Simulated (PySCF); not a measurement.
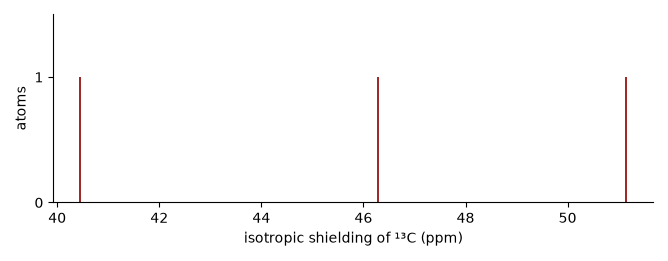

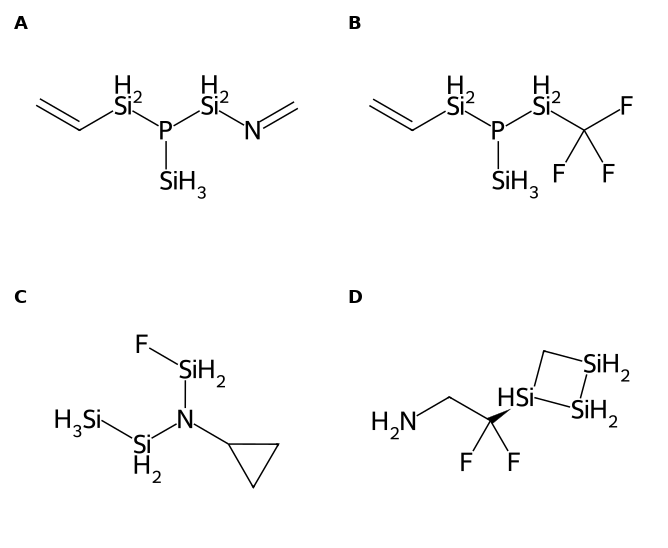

The sticks are computed shieldings of one of the molecules, for one fixed geometry (GFN2-xTB) with near-equal lines merged to their mean. Low shielding means a high chemical shift. Method: GIAO PBE0/pcSseg-1 NMR shielding, non-relativistic, gas phase (PySCF 2.14.0).

> Which molecule gives this pattern?

B, `C=C[SiH2]P([SiH3])[SiH2]C(F)(F)F`. Its 3 C atoms give lines at 40.5, 46.3, 51.1 ppm.

The geometry is semi-empirical. Around P, Si such bond lengths and angles can be off by a tenth of an ångström or more and by several degrees, and values that hang on the shape move with them.

Run times: 4 timed runs behind this (PBE0/pcSseg-1 NMR shielding; inputs of 20 atoms) needed 46 to 55 s of wall time each, on one thread of Arm Neoverse V1 or Arm Neoverse V2. The hosts were shared with other jobs, which can slow a run.
